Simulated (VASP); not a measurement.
# InP (F-43m): a series in a change of volume, part 2 of 2

How do the elastic response and the band edges of InP follow a change of volume?

VASP 6.6.1, plane waves and PAW; the level of theory is named at each step.

So far: Starting point; Relax the crystal, LDA; Relax at fixed volume, LDA; Band edges, HSE06 with spin-orbit coupling.

## Step 4: Band edges, HSE06 with spin-orbit coupling (continued)

Level of this step: HSE06, spin-orbit coupling; plane waves and PAW (In_d, P) (VASP).

From OUTCAR (step 4):

```text
  LATTYP: Found a face centered cubic cell.
 ALAT       =     5.7894822808

 Subroutine GETGRP returns: Found 24 space group operations
 (whereof 24 operations were pure point group operations)

The static configuration has the point symmetry T_d .

 Found     14 irreducible k-points:

   k-points           NKPTS =     14   k-points in BZ     NKDIM =    125   number of bands    NBANDS=     28

   dimension x,y,z NGX =    28 NGY =   28 NGZ =   28
   dimension x,y,z NGXF=    56 NGYF=   56 NGZF=   56

   ENCUT  =  450.0 eV  33.07 Ry    5.75 a.u.   7.08  7.08  7.08*2*pi/ulx,y,z

   NELECT =      18.0000    total number of electrons

  exchange ACFDT corr.  =         0.00000000  see jH, gK, PRB 81, 115126

 E-fermi :   5.3764

 k-point     1 :       0.0000    0.0000    0.0000
  band No.  band energies     occupation
    ...
     14       5.1423      1.00000
     15       5.2584      1.00000
     16       5.2584      1.00000
     17       5.2584      1.00000
     18       5.2584      1.00000
     19       6.9656      0.00000
     20       6.9656      0.00000
     21       9.8481      0.00000
     22       9.8481      0.00000
     23      10.3017      0.00000
    ...

 k-point     2 :       0.2000    0.0000    0.0000
  band No.  band energies     occupation
    ...
     14       2.3236      1.00000
     15       4.7062      1.00000
     16       4.7062      1.00000
     17       4.7995      1.00000
     18       4.8150      1.00000
     19       7.9985      0.00000
     20       7.9985      0.00000
     21      10.6123      0.00000
     22      10.6123      0.00000
     23      10.9098      0.00000
    ...

 POSITION                                       TOTAL-FORCE (eV/Angst)
 -----------------------------------------------------------------------------------
      0.00000      0.00000      0.00000        -0.000000     -0.000000     -0.000000
      1.44737      1.44737      1.44737         0.000000      0.000000      0.000000
 -----------------------------------------------------------------------------------
    total drift:                                0.000007      0.000006      0.000002

  FREE ENERGIE OF THE ION-ELECTRON SYSTEM (eV)
  ---------------------------------------------------
  free  energy   TOTEN  =       -10.0363328462 eV

  energy  without entropy=      -10.0363328462  energy(sigma->0) =      -10.03633285

 Spin-Orbit-Coupling matrix elements
 Ion:    1  E_soc:     -0.0704482
 Ion:    2  E_soc:     -0.0010540

[... 1 part as in an earlier step ...]

[... 7 further parts left out ...]
```

Numbers from this step:

```
energy(sigma→0) of the program : -10.0363 eV
```

## Step 5: The table

Hybrid runs start from orbitals of a short LDA run, not shown.

Runs beyond LDA use the data sets made with LDA; this shifts their levels slightly, and their total energies have another zero.

The other members went through these steps as far as the tables show, with the same cutoff and, step by step, the same mesh; 20 runs are not shown. The session took 15 core hours (wall time by ranks) on a shared machine.

```csv
volume over the relaxed volume,volume (Å³/atom),pressure (GPa),energy above the unstrained row (meV/atom),"gap on the mesh, LDA (eV)"
0.940,23.267,5.055,22.373,0.933
0.960,23.762,3.174,9.604,0.821
0.980,24.257,1.490,2.346,0.710
1,24.752,-0.014,0.000,0.601
1.020,25.247,-1.361,2.073,0.494
1.040,25.742,-2.562,8.092,0.388
1.060,26.237,-3.632,17.613,0.285
```

A cubic of the pressure in ln(V/V₀) through all rows has the slope −B at V₀: B = 71 GPa, and its curvature gives B′ = 4.6.

Band edges at HSE06 with spin-orbit coupling, counted from the valence-band top at Γ, spin-orbit pairs averaged, with one row partly withheld:

```
volume over the relaxed volume  gap (eV)  conduction band at Γ (eV)  Δ or X valley along z (eV)  L valley along [111] (eV)  second valence level below the top (eV)  third valence level below the top (eV)
                         0.940     1.955                      1.955                       2.204                      2.456                                    0.000                                   0.117
                         0.960     1.830                      1.830                       2.244                      2.399                                    0.000                                   0.116
                         0.980     1.707                      1.707                       2.282                      2.342                                    0.000                                   0.116
                             1         ?                          ?                       2.317                      2.286                                    0.000                                   0.116
                         1.020     1.464                      1.464                       2.350                      2.230                                    0.000                                   0.116
                         1.040     1.345                      1.345                       2.381                      2.175                                    0.000                                   0.115
                         1.060     1.227                      1.227                       2.410                      2.120                                    0.000                                   0.115
```

Conduction masses, in electron masses (the axis is [001]):

```
volume over the relaxed volume  conduction mass at Γ, along the axis  L [111] mass, longitudinal  L [111] mass, transverse along [1-10]
                         0.940                                 0.112                       2.047                                  0.148
                         0.960                                 0.106                       2.004                                  0.147
                         0.980                                 0.100                       1.979                                  0.146
                             1                                 0.095                       2.022                                  0.146
                         1.020                                 0.088                       1.992                                  0.145
                         1.040                                 0.082                       2.007                                  0.144
                         1.060                                 0.076                       1.966                                  0.143
```

## Step 6: A fit to the known rows

The quantity to fit is the conduction level at Γ above the mean of the three top valence levels at HSE06 with spin-orbit coupling: 1.993, 1.869, 1.746, 1.503, 1.383, 1.266 eV in the rows shown.

Fitting a parabola to the 6 known rows (u: logarithm of the volume ratio) gives E = − 1.373 u² − 6.068 u + 1.623 in eV; the residuals are 2.3e-4 eV r.m.s.

At u = 0 this predicts 1.6235 eV.

## Step 7: Prediction against calculation

The calculation gives 1.6236 eV, so the prediction is 0.0001 eV too low.

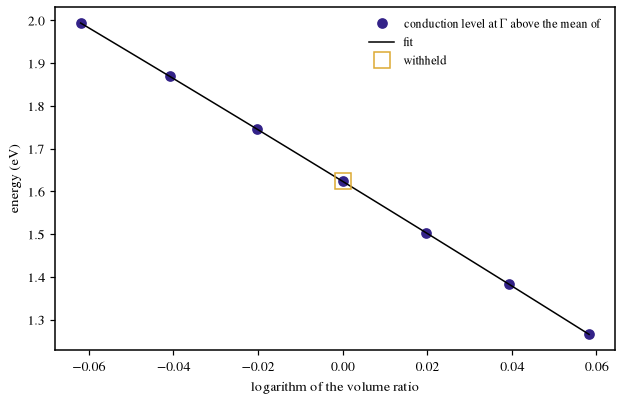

The rows, the fit and the withheld row.

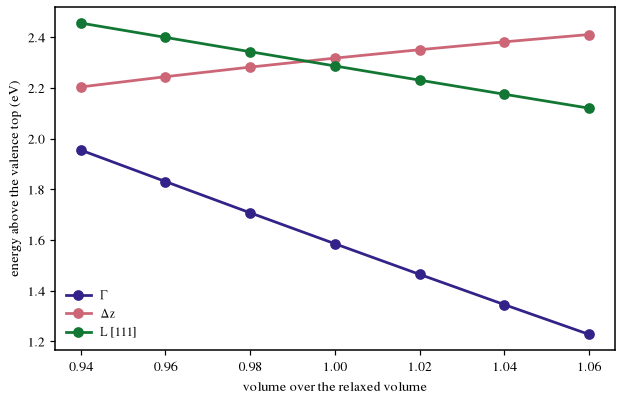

Conduction valleys at HSE06 with spin-orbit coupling.

## Step 8: What came out

| Property | Result |
| --- | --- |
| bulk modulus | 71 GPa |
| dE/d ln V of the conduction level at Γ above the mean of the three top valence levels, HSE06 with spin-orbit coupling | -6.07 eV |
| error of the predicted row | -0.1 meV |

What this shows: At HSE06 with spin-orbit coupling the lowest conduction valley is Γ throughout, and the gap runs between 1.23 and 1.95 eV. Hole masses are left out throughout, since the top bands are degenerate or cross in many series; of conduction masses, those of the Γ, L and (for Si and Ge under (001) strain) Δ valleys are kept where they change by under an eighth between rows. HSE06 ran on a coarser mesh than the semilocal levels. Δ or X levels are the lowest on their line, refined by a parabola unless they lie at X; the gap is read from all points sampled and can differ from the lowest valley by some meV, or by tens of meV where strain moves the valence top off Γ. Temperature, zero-point motion and excitons are left out.

Wall times in the study that this comes from, which may hold more runs than are used here (VASP, InP, 2 atoms, cutoff 450 eV), on shared hosts:

| run | level | k-mesh | hardware | runs | wall time |
| --- | --- | --- | --- | --- | --- |
| cell relaxation | LDA | 9×9×9 | 24 MPI ranks of Intel Xeon 6975P-C (Granite Rapids) | 2 | 3 to 7.4 s each |
| relaxation of atoms | LDA | 9×9×9 | 6 MPI ranks of Intel Xeon 6975P-C (Granite Rapids) | 7 | 3.4 to 4.2 s each |
| SCF | LDA, spin-orbit | 5×5×5 | 6 MPI ranks of Intel Xeon 6975P-C (Granite Rapids) | 7 | 8 to 10 s each |
| SCF and bands | HSE06, spin-orbit | 5×5×5 | 6 MPI ranks of Intel Xeon 6975P-C (Granite Rapids) | 7 | 15 to 26 min each |

[Lines on the potential files, build, host, timing and source positions are cut from VASP's logs without a mark.]

[Logs are printed without paths, hosts, clocks, repeated set-up lines and the standing remarks that a program may print on its own settings, such as how far it seeks lower states.]

[Hosts, paths, dates, database ids (printed as entryN), source tags and the programs' standing remarks are cut or masked in the printed files.]

[In band tables of VASP the shares of atoms and orbitals are scaled to a sum of 1 inside the atoms' spheres.]
